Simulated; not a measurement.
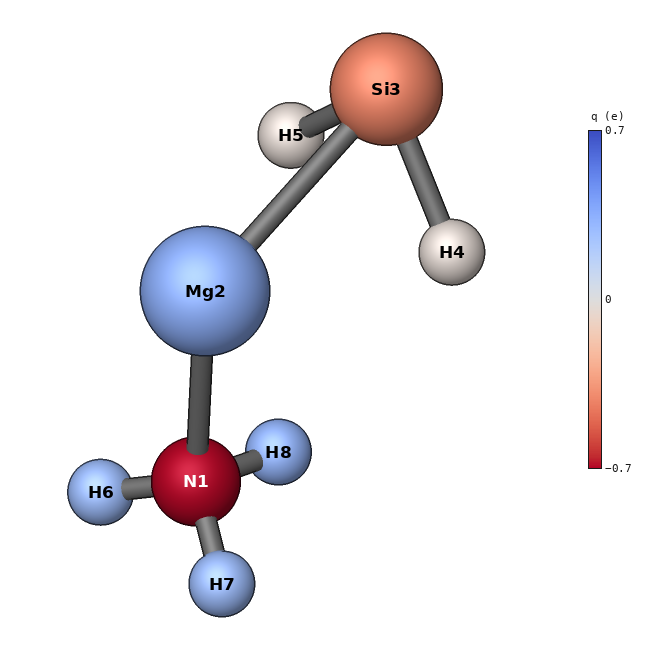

Atoms are coloured by their Mulliken charges. The computed structure is the end point of a PBE0-D4/def2-TZVP optimisation. No frequency run is at hand to confirm it as a minimum. Properties computed with RKS PBE0-D4/def2-TZVP.

Which atom carries the highest charge (most positive or least negative)?

Answer. Mg2 (0.33 e).

And the lowest?

Answer. N1 (−0.69 e).

Give the Mulliken charges atom by atom.

| atom | value (e) |
| --- | --- |
| N1 | −0.69 |
| Mg2 | 0.33 |
| Si3 | −0.41 |
| H4 | −0.03 |
| H5 | −0.03 |
| H6 | 0.27 |
| H7 | 0.27 |
| H8 | 0.30 |

Mulliken values depend strongly on the basis set and can even reverse the polarity of a bond.

Cost: a run of the PBE0-D4/def2-TZVP calculation behind this (8 atoms in its input) took 1.8 min of wall time on 2 threads of Arm Neoverse V2. The host was shared with other jobs. The program was a development build.
